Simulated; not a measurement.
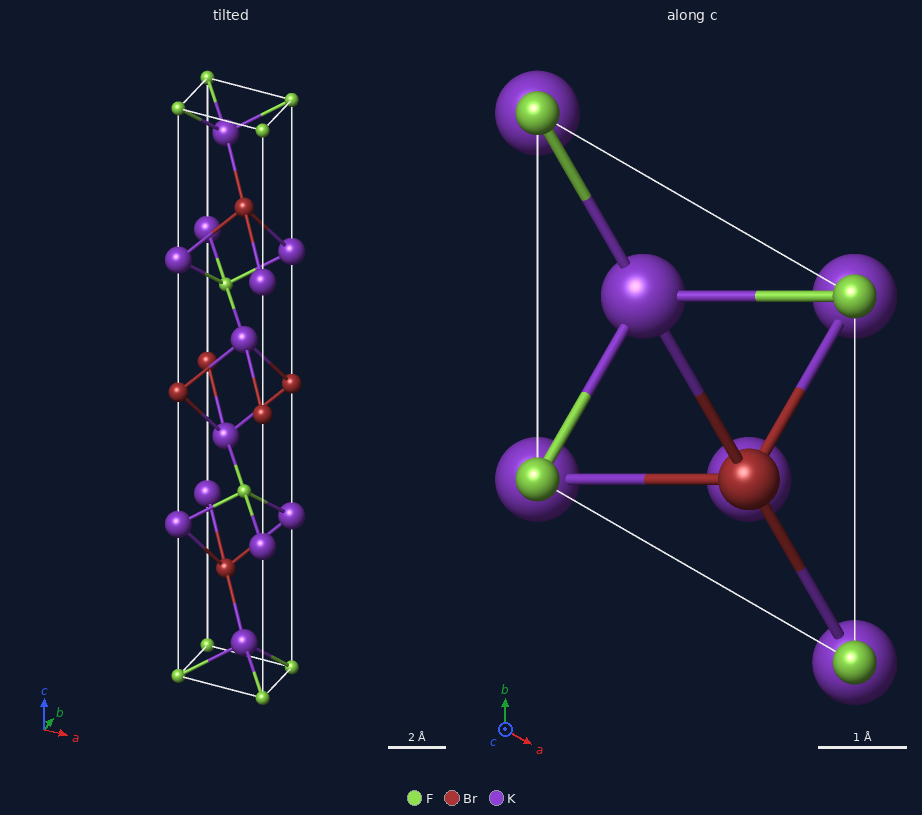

View slightly off an axis and along the c axis, drawn as a ball-and-stick model. The lines enclose the conventional unit cell; boundary atoms appear with their images.

K₂BrF, space group R-3m (No. 166), a = 4.178 Å, b = 4.178 Å, c = 20.905 Å, α = 90.00°, β = 90.00°, γ = 120.00°. Origin of the cell: a structure type filled with these elements by a generator (whether the compound takes this form wasn't checked). Earlier steps of the study may have refined or changed the cell and positions. A calculation with the program used it as input.

This one geometry was computed with an electronic-structure code (DFT, plane waves, PAW) at five levels of theory: PBE, r2SCAN, PBE0, PBE with spin-orbit coupling and HSE06. It was relaxed beforehand with r2SCAN.

Question: How does the band gap change with the level of theory?

Answer: PBE with spin-orbit coupling: a gap of 3.97 eV, direct; PBE: a gap of 4.14 eV, direct; r2SCAN: a gap of 4.72 eV, direct; HSE06: a gap of 5.36 eV, direct; PBE0: a gap of 6.09 eV, direct.

Question: Collect the results in a table.

Answer:
| level | cutoff (eV) | k-mesh of the run's cell | gap (eV) | pressure (GPa) |
| --- | --- | --- | --- | --- |
| PBE | 420 | 8×8×8 | 4.14 | 1.1 |
| r2SCAN | 500 | 8×8×8 | 4.72 | 0.0 |
| PBE0 | 420 | 6×6×6 | 6.09 | 0.6 |
| PBE with spin-orbit coupling | 420 | 8×8×8 | 3.97 | 1.1 |
| HSE06 | 420 | 6×6×6 | 5.36 | 0.6 |

Gaps are taken on the k-mesh, the band path or extra points of each run.

Timing: 5 timed runs behind this (inputs of 4 atoms) took 5 s to 14 min of wall time each (median 32 s), on 2 threads of Intel Xeon at 2.7 GHz. For example: PBE band structure, 5 s; r2SCAN single point, 10 s; PBE0 single point, 10 min; HSE06 single point, 14 min. The times give a sense of scale, and aren't a controlled comparison. The hosts were shared with other jobs. The program was a development build.
